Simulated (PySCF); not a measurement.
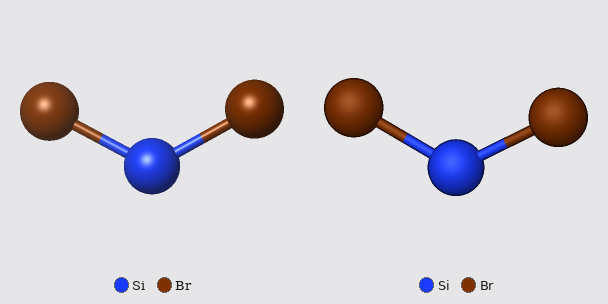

Both panels show the same species.

State: charge +1, doublet. The computed structure is the end point of a PBE0/def2-TZVP optimisation.

> Count the atoms of each element.

SiBr2(+), 3 atoms: 1 silicon and 2 bromine.

> What is the point group of this geometry?

C2v.

> Count the bonded pairs by element.

2 Br–Si. Sticks follow a distance rule.

The parts below concern this one geometry. Atoms keep their numbers from picture to picture.

### Shape

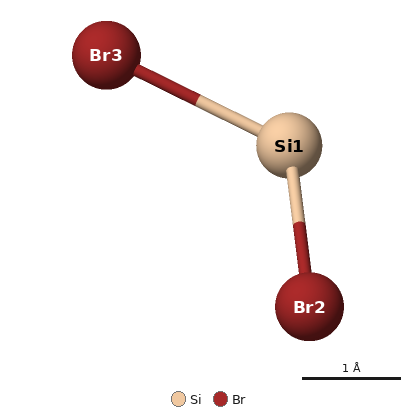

Atoms carry their numbers in the input.

What are the angles Br2–Si1–Br3?

```
      angle  degrees
Br2–Si1–Br3    123.2
```

### Electronic properties

Properties computed with UKS-based PBE0, Si def2-TZVP, Br def2-TZVP; non-relativistic; density fitting (PySCF 2.14.0).

> Give the ⟨S²⟩ of the determinant at this level.

0.756.

> Estimate the HOMO energy (Kohn–Sham orbital).

−13.73 eV.

> Give the mean static polarisability at this level.

59.1 bohr³.

> What is the harmonic zero-point energy?

6.6 kJ/mol.

### Spin distribution

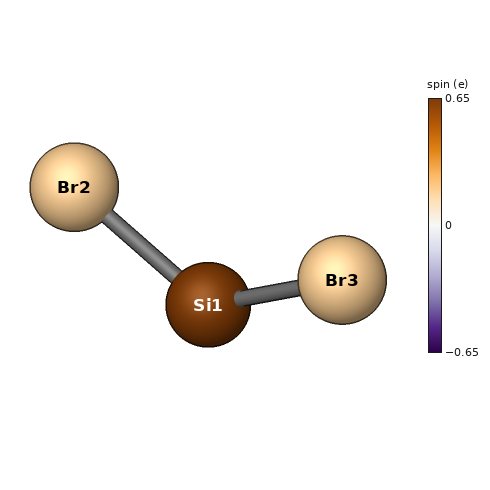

Atoms are coloured by their Mulliken spin populations. Method: UKS-based PBE0, Si def2-TZVP, Br def2-TZVP; non-relativistic; density fitting (PySCF 2.14.0).

Give the Mulliken spin populations atom by atom.

```json
{"atom": "Si1", "value (e)": "0.64"}
{"atom": "Br2", "value (e)": "0.18"}
{"atom": "Br3", "value (e)": "0.18"}
```

### Vibrations

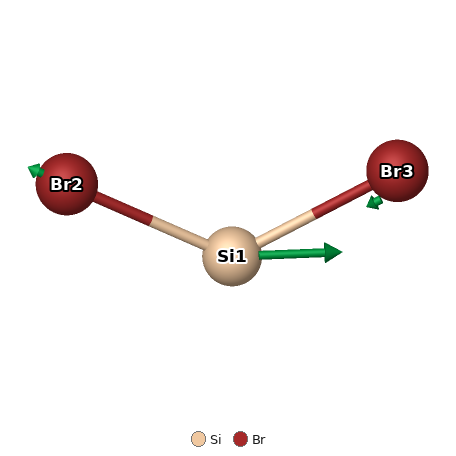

The arrows show one normal mode. Harmonic vibrations computed with UKS-based PBE0, Si def2-TZVP, Br def2-TZVP; non-relativistic; density fitting (PySCF 2.14.0) at a stationary point of the same level.

> Describe the motion.

Mostly out-of-phase stretching of 2 Br–Si bonds.

> Estimate its harmonic wavenumber.

576 cm⁻¹, infrared intensity 148 km/mol; it is mode 3 of 3 counted from the lowest.

Mulliken values depend strongly on the basis set.

Timing: the PySCF run behind this (3 atoms in its input) took 60 s of wall time on 4 threads of Arm Neoverse V1. The host was shared with other jobs, which can slow a run.
